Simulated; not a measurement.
# Relaxation around Ga on the In site in InP

Ga on the In site in InP, a crystal with space group F4̄3m: charge state −1, in a supercell of 54 atoms whose total spin moment was set to 1 μB. The atoms were relaxed with r²SCAN.

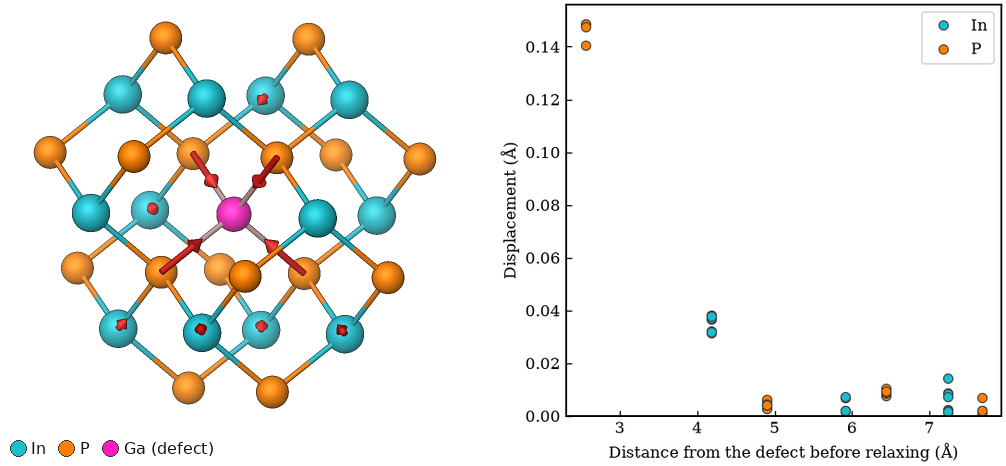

Left: the surroundings of the defect before relaxing, with arrows 10 times as long as the displacements. Right: how far each other atom moves.

The nearest neighbours of the Ga atom are four P. Their distance from it shrinks from 2.56 to 2.41 Å on average. The largest displacement of another atom is 0.15 Å; beyond 6.3 Å, half the shortest distance between a defect and its periodic image, no atom moves by more than 0.02 Å.

Cost of the run (relaxation of atoms, r2SCAN, spin-polarised, In26GaP27, 54 atoms, charge -1, k-mesh 2×2×2, cutoff 500 eV): 22 min of wall time on 4 threads of Arm Neoverse V1, shared host.
